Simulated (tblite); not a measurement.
**Geometry relaxation, with input and output: C4H12BFSi2 (part 1 of 4)**

The run: geometry relaxation of C4H12BFSi2. Method and program: GFN2-xTB geometry optimisation, gas phase (tblite 0.8.0).

It belongs to a series of runs on one base structure; here: H on Si replaced by BH2.

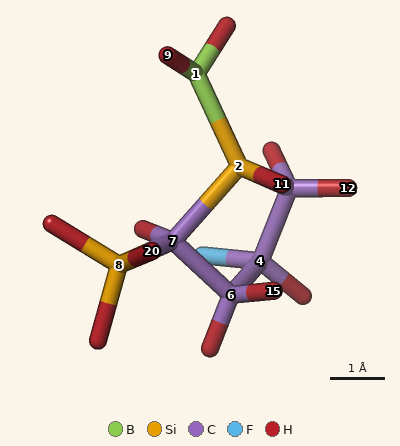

**Figure 1.** The structure as given in the input (stick view, seen at a tilt; atoms are numbered from 1 in the order of the input).

**Results in brief**

```json
{"quantity": "outcome", "value": "converged"}
{"quantity": "total energy", "value": "−655.1950 eV"}
{"quantity": "hardware", "value": "1 CPU thread, shared host"}
{"quantity": "wall time", "value": "1 s"}
{"quantity": "peak memory", "value": "0.18 GiB"}
```

**Input**
```
{"job": {"kind": "relax", "xc": "GFN2-xTB", "basis": "xTB"}, "charge": 0, "multiplicity": 1}
B     -1.520100     1.735800     1.423400
Si    -0.923400     0.672900    -0.036400
C     -1.601800    -1.081800    -0.051500
C     -0.362800    -1.911400    -0.255900
F      0.164600    -2.336200     0.978400
C      0.684900    -1.049500    -0.880700
C      0.847600     0.048900     0.169900
Si     2.136100     1.293400    -0.165500
H     -1.184100     2.878100     1.444300
H     -2.638200     1.556600     1.837400
H     -1.046100     1.276600    -1.347300
H     -2.357500    -1.230600    -0.848700
H     -1.993600    -1.330600     0.971300
H     -0.562300    -2.773800    -0.915900
H      0.210200    -0.562400    -1.769400
H      1.614700    -1.560800    -1.096100
H      0.922000    -0.474200     1.141400
H      2.494700     1.927600     1.113200
H      3.348200     0.589000    -0.611400
H      1.761700     2.342900    -1.103600
```

The first line tells a small driver script what to run in tblite; the rest is the geometry in Å.

Launched with:
```bash
OMP_NUM_THREADS=1 python <driver script> task.json out
```

**What the program printed**
```
step      E/eV     max force
  0    -654.14706    2.226
  1    -654.39261    1.535
  2    -654.57645    0.829
  3    -654.70616    1.045
  4    -654.83022    0.759
  5    -654.87568    0.471
  6    -654.90523    0.349
  7    -654.92695    0.361
  8    -654.94882    0.507
  9    -654.97265    0.406
 10    -654.99124    0.296
 11    -655.00667    0.242
 12    -655.01936    0.302
 13    -655.03011    0.263
 14    -655.03844    0.185
 15    -655.04482    0.162
 16    -655.05107    0.267
 17    -655.05736    0.262
 18    -655.06203    0.169
 19    -655.06569    0.159
 20    -655.06968    0.206
 21    -655.07415    0.286
 22    -655.07828    0.253
 23    -655.08107    0.132
 24    -655.08298    0.139
 25    -655.08523    0.182
 26    -655.08799    0.186
 27    -655.09024    0.140
 28    -655.09181    0.087
 29    -655.09336    0.134
 30    -655.09564    0.185
 31    -655.09911    0.229
 32    -655.10315    0.197
 33    -655.10660    0.122
 34    -655.10924    0.099
 35    -655.11189    0.169
 36    -655.11502    0.178
 37    -655.11742    0.104
 38    -655.11873    0.081
 39    -655.11973    0.084
 40    -655.12107    0.128
 41    -655.12272    0.127
 42    -655.12420    0.074
 43    -655.12517    0.073
 44    -655.12590    0.079
 45    -655.12675    0.097
 46    -655.12782    0.094
 47    -655.12901    0.084
 48    -655.13023    0.086
 49    -655.13148    0.095
 50    -655.13278    0.092
 51    -655.13413    0.082
 52    -655.13570    0.120
 53    -655.13781    0.148
 54    -655.14088    0.135
 55    -655.14399    0.142
 56    -655.14684    0.138
 57    -655.14963    0.145
 58    -655.15292    0.190
 59    -655.15580    0.154
 60    -655.15865    0.138
 61    -655.16068    0.124
 62    -655.16322    0.142
 63    -655.16578    0.182
 64    -655.16975    0.185
 65    -655.17286    0.148
 66    -655.17535    0.110
 67    -655.17653    0.128
 68    -655.17794    0.117
 69    -655.17901    0.081
 70    -655.18089    0.080
 71    -655.18171    0.084
 72    -655.18343    0.076
 73    -655.18438    0.059
 74    -655.18520    0.062
 75    -655.18594    0.057
 76    -655.18666    0.072
 77    -655.18740    0.081
 78    -655.18815    0.063
 79    -655.18884    0.059
 80    -655.18925    0.045
 81    -655.18966    0.041
 82    -655.19014    0.060
 83    -655.19079    0.078
 84    -655.19138    0.061
 85    -655.19181    0.042
 86    -655.19217    0.049
 87    -655.19257    0.048
 88    -655.19301    0.055
 89    -655.19335    0.036
 90    -655.19352    0.022
 91    -655.19363    0.022
 92    -655.19376    0.031
 93    -655.19392    0.037
 94    -655.19409    0.032
 95    -655.19421    0.023
 96    -655.19429    0.020
 97    -655.19436    0.016
 98    -655.19442    0.018
 99    -655.19450    0.021
100    -655.19457    0.020
101    -655.19465    0.019
102    -655.19473    0.016
103    -655.19480    0.018
104    -655.19484    0.014
105    -655.19488    0.012
106    -655.19491    0.012
107    -655.19494    0.011
108    -655.19497    0.009
```

**Trajectory as extended XYZ (Å, eV, eV/Å), 40 of the 109 frames kept, from step=0 to step=108**
```
20
Properties=species:S:1:pos:R:3:forces:R:3 step=0 energy=-654.14706
B    -1.5201    1.7358    1.4234   -1.6680   1.4710  -0.0980
Si   -0.9234    0.6729   -0.0364   -0.0650   0.5760   1.2210
C    -1.6018   -1.0818   -0.0515   -0.8860  -0.2430   0.6780
C    -0.3628   -1.9114   -0.2559    0.1070  -1.0420  -0.5800
F     0.1646   -2.3362    0.9784   -0.7410  -0.5920  -0.6660
C     0.6849   -1.0495   -0.8807    0.0730   1.0390  -0.3170
C     0.8476    0.0489    0.1699   -0.9160  -0.7800  -0.0200
Si    2.1361    1.2934   -0.1655    1.6360   0.7730   0.3190
H    -1.1841    2.8781    1.4443    0.1140  -0.5590   0.3810
H    -2.6382    1.5566    1.8374    0.8970  -0.0250   0.2010
H    -1.0461    1.2766   -1.3473   -0.0930   0.2640  -0.5790
H    -2.3575   -1.2306   -0.8487    0.3670  -0.3270   0.7390
H    -1.9936   -1.3306    0.9713   -0.1520   0.0310  -1.1230
H    -0.5623   -2.7738   -0.9159    0.0940  -0.3270   0.6540
H     0.2102   -0.5624   -1.7694    0.9260  -0.9090   0.1370
H     1.6147   -1.5608   -1.0961    0.0470  -0.1980  -0.2530
H     0.9220   -0.4742    1.1414    0.4190   0.6930  -0.3190
H     2.4947    1.9276    1.1132   -0.0680   0.0700  -0.0540
H     3.3482    0.5890   -0.6114   -0.0190   0.0840  -0.1470
H     1.7617    2.3429   -1.1036   -0.0710   0.0010  -0.1740
20
Properties=species:S:1:pos:R:3:forces:R:3 step=3 energy=-654.70616
B    -1.6178    1.8262    1.3989   -0.0420   0.1140  -0.4410
Si   -0.9419    0.7077    0.0273   -0.1270  -0.0800  -0.4770
C    -1.6132   -1.0868   -0.0356    0.4440   0.2230  -0.2250
C    -0.3668   -1.9368   -0.2847   -0.1250   0.1960  -0.0250
F     0.1142   -2.3890    0.9336   -0.1240  -0.4450   0.0310
C     0.6946   -1.0317   -0.8840    0.0290  -0.4410   0.1620
C     0.8280    0.0566    0.1574    0.4020   0.5950  -0.1360
Si    2.2045    1.3204   -0.1481   -0.3470  -0.1130  -0.1430
H    -1.1698    2.8683    1.4795    0.2350   0.7540   0.4070
H    -2.6096    1.5530    1.8726   -0.7320  -0.0440   0.7450
H    -1.0521    1.2870   -1.3687   -0.0350  -0.1220   0.3570
H    -2.3467   -1.2575   -0.8062   -0.2560  -0.1540  -0.1220
H    -2.0232   -1.3430    0.9251   -0.3530  -0.3200   0.2480
H    -0.5601   -2.8203   -0.8853   -0.0840  -0.3330  -0.1030
H     0.2697   -0.6149   -1.7854    0.2190  -0.0880  -0.4860
H     1.6134   -1.5686   -1.1118    0.1000  -0.0540   0.0690
H     0.9558   -0.4315    1.1282    0.2420   0.2400  -0.0480
H     2.4954    1.9418    1.1244    0.1200   0.2430   0.3070
H     3.3603    0.5902   -0.6270    0.3200  -0.0520  -0.1660
H     1.7601    2.3397   -1.1133    0.1150  -0.1180   0.0460
20
Properties=species:S:1:pos:R:3:forces:R:3 step=6 energy=-654.90523
B    -1.6932    1.8988    1.3580    0.0570  -0.0490   0.1740
Si   -0.9617    0.7239    0.0237   -0.0550  -0.0490  -0.0110
C    -1.6059   -1.0832   -0.0387   -0.2100  -0.1980   0.0000
C    -0.3763   -1.9503   -0.3005    0.0230  -0.1310   0.1100
F     0.0744   -2.4602    0.9127    0.0770  -0.0260   0.1040
C     0.7043   -1.0478   -0.8819    0.0310  -0.0400  -0.0680
C     0.8401    0.0935    0.1345   -0.1240  -0.2100  -0.1570
Si    2.2284    1.3316   -0.1469    0.0830  -0.0080  -0.0030
H    -1.1503    2.9177    1.5401   -0.2650   0.0170   0.1570
H    -2.6390    1.5579    1.9554    0.0520   0.3190   0.1020
H    -1.0602    1.2829   -1.3525   -0.0560  -0.0260  -0.0280
H    -2.3591   -1.2832   -0.7926   -0.0560   0.0750  -0.2030
H    -2.0634   -1.3764    0.9086    0.0990  -0.0590  -0.0090
H    -0.5686   -2.8654   -0.8798   -0.1010   0.2570  -0.2130
H     0.3294   -0.6595   -1.8321    0.0710  -0.0760  -0.0180
H     1.6260   -1.5818   -1.1069    0.1370  -0.1020   0.2990
H     0.9984   -0.3783    1.1122    0.0320   0.1290  -0.0720
H     2.5065    1.9695    1.1498    0.0500  -0.0030  -0.1500
H     3.3932    0.5918   -0.6493    0.0330   0.1420   0.0230
H     1.7718    2.3292   -1.1170    0.1220   0.0380  -0.0390
20
Properties=species:S:1:pos:R:3:forces:R:3 step=8 energy=-654.94882
B    -1.6972    1.9031    1.3643    0.0360  -0.0040   0.2130
Si   -0.9692    0.7182    0.0111   -0.1190  -0.0270   0.4920
C    -1.6184   -1.0965   -0.0427    0.0140  -0.0430  -0.0090
C    -0.3769   -1.9599   -0.2925   -0.0210   0.0130  -0.1190
F     0.0763   -2.4758    0.9215   -0.0490   0.0610  -0.1770
C     0.7083   -1.0600   -0.8862    0.0280  -0.0420   0.0730
C     0.8387    0.0893    0.1173   -0.1470  -0.0180  -0.0380
Si    2.2295    1.3293   -0.1502    0.1380   0.0260  -0.0170
H    -1.1679    2.9360    1.5660   -0.2630  -0.1990   0.0320
H    -2.6479    1.5861    1.9836    0.2110   0.2540  -0.0670
H    -1.0666    1.2779   -1.3463   -0.0840   0.0560  -0.2740
H    -2.3686   -1.2808   -0.8111    0.0800  -0.0030   0.0050
H    -2.0634   -1.3899    0.9102    0.0050  -0.0350  -0.0880
H    -0.5799   -2.8518   -0.9005   -0.0300   0.0900  -0.0570
H     0.3443   -0.6714   -1.8452    0.1150  -0.2120   0.1020
H     1.6408   -1.5929   -1.0782    0.0080  -0.0870   0.2070
H     1.0084   -0.3587    1.1035   -0.0350   0.0230  -0.0650
H     2.5140    1.9756    1.1439    0.0140  -0.0480  -0.1770
H     3.4047    0.6034   -0.6518    0.0080   0.1210   0.0370
H     1.7859    2.3296   -1.1196    0.0900   0.0730  -0.0730
20
Properties=species:S:1:pos:R:3:forces:R:3 step=11 energy=-655.00667
B    -1.7083    1.9170    1.3927    0.0950  -0.1150   0.0640
Si   -0.9947    0.7123    0.0380    0.0350   0.0770  -0.0800
C    -1.6299   -1.1137   -0.0496    0.1240   0.1770   0.0040
C    -0.3828   -1.9699   -0.3011   -0.0400   0.1330  -0.1300
F     0.0651   -2.5015    0.9061   -0.0930   0.0190  -0.1820
C     0.7194   -1.0828   -0.8802    0.0250   0.0700   0.1220
C     0.8266    0.0947    0.0898    0.0580   0.1750   0.1190
Si    2.2421    1.3303   -0.1627   -0.1430   0.0130  -0.1580
H    -1.2170    2.9500    1.6140    0.0690   0.0540  -0.0790
H    -2.6457    1.6537    2.0306   -0.1150  -0.0510   0.0330
H    -1.0887    1.2721   -1.3555   -0.1040  -0.0910   0.1990
H    -2.3719   -1.2827   -0.8318    0.1090  -0.0200   0.0940
H    -2.0714   -1.4206    0.8984   -0.0720  -0.0670  -0.0740
H    -0.6001   -2.8336   -0.9364    0.0270  -0.1120  -0.0210
H     0.3894   -0.7233   -1.8589    0.0900  -0.1510   0.0240
H     1.6618   -1.6217   -1.0102   -0.0940  -0.0480   0.1380
H     1.0227   -0.3235    1.0821   -0.0970  -0.1110   0.0480
H     2.5284    1.9831    1.1199    0.0060  -0.0250  -0.0430
H     3.4299    0.6331   -0.6549    0.0670  -0.0030   0.0070
H     1.8198    2.3376   -1.1332    0.0560   0.0760  -0.0850
20
Properties=species:S:1:pos:R:3:forces:R:3 step=14 energy=-655.03844
B    -1.7044    1.9122    1.4219   -0.0340   0.0310   0.0540
Si   -1.0032    0.7190    0.0519    0.0850   0.0000  -0.0350
C    -1.6253   -1.1040   -0.0513   -0.0750  -0.0370  -0.0020
C    -0.3905   -1.9624   -0.3221    0.0110  -0.0530   0.0800
F     0.0463   -2.5138    0.8751   -0.0130  -0.1000   0.1040
C     0.7287   -1.0838   -0.8637   -0.0090   0.0140  -0.0590
C     0.8222    0.1120    0.0896    0.0170  -0.1140   0.0110
Si    2.2389    1.3352   -0.1880    0.0460   0.0410  -0.0260
H    -1.2357    2.9593    1.6274    0.1560   0.0390  -0.0920
H    -2.6544    1.6840    2.0569   -0.0800  -0.1570   0.0120
H    -1.1168    1.2593   -1.3395   -0.1040  -0.0080   0.1190
H    -2.3590   -1.2839   -0.8322   -0.0450   0.0930  -0.0800
H    -2.0826   -1.4442    0.8791    0.0190   0.0140  -0.0160
H    -0.6070   -2.8324   -0.9586    0.0290   0.1040  -0.0380
H     0.4285   -0.7712   -1.8627    0.0930   0.0900  -0.0960
H     1.6615   -1.6443   -0.9511    0.0050   0.0010   0.1350
H     1.0164   -0.3178    1.0776   -0.0530  -0.0010   0.0910
H     2.5361    1.9823    1.0967   -0.0200  -0.0030  -0.0420
H     3.4494    0.6506   -0.6547   -0.0320  -0.0130  -0.0100
H     1.8457    2.3547   -1.1553    0.0050   0.0580  -0.1110
20
Properties=species:S:1:pos:R:3:forces:R:3 step=17 energy=-655.05736
B    -1.7033    1.9104    1.4466   -0.0450   0.0500  -0.0450
Si   -0.9980    0.7210    0.0611   -0.0700  -0.0630   0.2450
C    -1.6288   -1.1013   -0.0545    0.0020  -0.0420  -0.0200
C    -0.3944   -1.9613   -0.3246   -0.0040  -0.0050   0.0030
F     0.0332   -2.5329    0.8694   -0.0310  -0.0170  -0.0010
C     0.7333   -1.0854   -0.8584    0.0240  -0.0710   0.0450
C     0.8247    0.1111    0.0926    0.0010   0.0130  -0.0200
Si    2.2377    1.3425   -0.2093   -0.0060   0.0010   0.0040
H    -1.2250    2.9674    1.6198    0.0140  -0.1330  -0.0290
H    -2.6693    1.6784    2.0714    0.1370  -0.0580  -0.0650
H    -1.1504    1.2518   -1.3144   -0.0770   0.0920  -0.0780
H    -2.3571   -1.2696   -0.8444   -0.0240   0.0880  -0.0450
H    -2.0879   -1.4560    0.8673   -0.0330   0.0350   0.0250
H    -0.6067   -2.8173   -0.9785    0.0000   0.0390  -0.0200
H     0.4657   -0.7860   -1.8753    0.1090   0.0560   0.0880
H     1.6615   -1.6576   -0.8957    0.0460   0.0030   0.0100
H     1.0035   -0.3166    1.0879    0.0300   0.0580  -0.0270
H     2.5375    1.9817    1.0766   -0.0250   0.0470  -0.0110
H     3.4563    0.6584   -0.6564   -0.0490  -0.0220  -0.0440
H     1.8625    2.3719   -1.1842    0.0030  -0.0690  -0.0150
20
Properties=species:S:1:pos:R:3:forces:R:3 step=19 energy=-655.06569
B    -1.7086    1.9153    1.4539    0.0440  -0.0690  -0.0930
Si   -1.0002    0.7186    0.0799   -0.0590  -0.0420  -0.0560
C    -1.6315   -1.1031   -0.0569    0.0090   0.0210   0.0100
C    -0.3966   -1.9624   -0.3254   -0.0120   0.0260  -0.0390
F     0.0232   -2.5463    0.8667   -0.0350   0.0280  -0.0500
C     0.7376   -1.0904   -0.8532    0.0520   0.0000   0.0970
C     0.8258    0.1113    0.0920   -0.0250   0.0740   0.0100
Si    2.2384    1.3468   -0.2189   -0.0650  -0.0360   0.0090
H    -1.2169    2.9643    1.6157   -0.0180  -0.0540   0.0170
H    -2.6685    1.6706    2.0769    0.0760  -0.0030  -0.0120
H    -1.1727    1.2542   -1.3050   -0.0390   0.0380   0.0840
H    -2.3583   -1.2567   -0.8531    0.0220   0.0630   0.0060
H    -2.0938   -1.4601    0.8623   -0.0510   0.0070   0.0080
H    -0.6068   -2.8084   -0.9895   -0.0220  -0.0350  -0.0340
H     0.4937   -0.7901   -1.8770    0.0690   0.0080   0.1430
H     1.6653   -1.6642   -0.8677    0.0460  -0.0100  -0.0200
H     1.0009   -0.3100    1.0911    0.0750   0.0510  -0.0400
H     2.5365    1.9857    1.0667   -0.0220   0.0620  -0.0020
H     3.4567    0.6605   -0.6612   -0.0390  -0.0300  -0.0490
H     1.8708    2.3752   -1.2001   -0.0050  -0.0970   0.0120
20
Properties=species:S:1:pos:R:3:forces:R:3 step=22 energy=-655.07828
B    -1.7088    1.9106    1.4539    0.0690  -0.0820   0.0200
Si   -1.0100    0.7090    0.0972    0.0790   0.0300  -0.2380
C    -1.6359   -1.1034   -0.0589   -0.0170   0.0080  -0.0020
C    -0.4016   -1.9617   -0.3331    0.0050  -0.0170  -0.0110
F     0.0017   -2.5630    0.8547   -0.0280  -0.0110  -0.0030
C     0.7522   -1.0965   -0.8311    0.0110   0.0450   0.0010
C     0.8219    0.1201    0.0938   -0.0040  -0.0330   0.0560
Si    2.2326    1.3488   -0.2315    0.0290  -0.0010   0.0370
H    -1.2083    2.9516    1.6122   -0.0070   0.0420   0.0290
H    -2.6563    1.6597    2.0845   -0.0340   0.0170   0.0500
H    -1.2136    1.2639   -1.2776    0.0010   0.0150   0.0650
H    -2.3563   -1.2276   -0.8656    0.0110  -0.0160   0.0180
H    -2.1103   -1.4662    0.8534   -0.0160  -0.0240  -0.0580
H    -0.6104   -2.7981   -1.0121   -0.0090   0.0010  -0.0110
H     0.5475   -0.7960   -1.8591   -0.0200   0.0030  -0.0110
H     1.6781   -1.6762   -0.8242   -0.0030   0.0150   0.0440
H     1.0087   -0.2911    1.0922    0.0590   0.0450   0.0870
H     2.5311    2.0013    1.0488   -0.0210   0.0450  -0.0270
H     3.4501    0.6594   -0.6758   -0.0540  -0.0350  -0.0190
H     1.8825    2.3660   -1.2247   -0.0520  -0.0460  -0.0290
20
Properties=species:S:1:pos:R:3:forces:R:3 step=25 energy=-655.08523
B    -1.6988    1.8975    1.4590    0.0030   0.0230   0.0610
Si   -1.0069    0.7063    0.0871    0.0150   0.0250   0.1390
C    -1.6382   -1.1024   -0.0625    0.0290   0.0100  -0.0510
C    -0.4040   -1.9618   -0.3383    0.0010   0.0050   0.0060
F    -0.0133   -2.5731    0.8479   -0.0170  -0.0330   0.0010
C     0.7611   -1.0973   -0.8177   -0.0200  -0.0280  -0.0020
C     0.8221    0.1217    0.1021    0.0590  -0.0100   0.0280
Si    2.2302    1.3496   -0.2361    0.0030   0.0170  -0.0150
H    -1.2056    2.9465    1.6126   -0.0170  -0.0370   0.0220
H    -2.6510    1.6556    2.0925    0.0460   0.0000   0.0000
H    -1.2375    1.2738   -1.2607    0.0140   0.0740  -0.1660
H    -2.3546   -1.2132   -0.8726   -0.0200  -0.0590  -0.0310
H    -2.1210   -1.4721    0.8421    0.0080   0.0010  -0.0400
H    -0.6132   -2.7905   -1.0271    0.0130   0.0090   0.0030
H     0.5750   -0.7982   -1.8495   -0.0190  -0.0020  -0.0180
H     1.6846   -1.6808   -0.7926   -0.0140   0.0140   0.0280
H     1.0184   -0.2758    1.1046   -0.0060   0.0220   0.0670
H     2.5256    2.0164    1.0350   -0.0010   0.0540  -0.0020
H     3.4396    0.6537   -0.6862   -0.0150  -0.0470  -0.0050
H     1.8823    2.3546   -1.2425   -0.0620  -0.0390  -0.0250
20
Properties=species:S:1:pos:R:3:forces:R:3 step=28 energy=-655.09181
B    -1.6888    1.8878    1.4702   -0.0130   0.0320   0.0100
Si   -1.0004    0.7095    0.0864   -0.0560   0.0090   0.0270
C    -1.6379   -1.0994   -0.0730   -0.0100   0.0170  -0.0380
C    -0.4057   -1.9623   -0.3428    0.0000   0.0140   0.0070
F    -0.0317   -2.5888    0.8412   -0.0050  -0.0080  -0.0010
C     0.7677   -1.0993   -0.8044    0.0120  -0.0040   0.0470
C     0.8291    0.1216    0.1158   -0.0320   0.0350  -0.0030
Si    2.2301    1.3528   -0.2401   -0.0320  -0.0070  -0.0310
H    -1.2039    2.9386    1.6189    0.0270   0.0190   0.0380
H    -2.6401    1.6505    2.1032    0.0120  -0.0380   0.0290
H    -1.2551    1.2940   -1.2641    0.0840  -0.0150   0.0150
H    -2.3550   -1.2097   -0.8830    0.0160  -0.0300  -0.0670
H    -2.1306   -1.4772    0.8231    0.0350   0.0390   0.0000
H    -0.6137   -2.7840   -1.0400    0.0250   0.0080  -0.0150
H     0.5976   -0.8003   -1.8413   -0.0030  -0.0090   0.0680
H     1.6893   -1.6827   -0.7609    0.0100  -0.0280  -0.0110
H     1.0299   -0.2559    1.1275   -0.0540  -0.0310  -0.0400
H     2.5196    2.0415    1.0217    0.0190   0.0350  -0.0320
H     3.4255    0.6391   -0.6978    0.0190  -0.0210   0.0200
H     1.8692    2.3348   -1.2635   -0.0530  -0.0170  -0.0240
```

Hardware: one thread of Arm Neoverse V1. The machine was shared with other jobs.
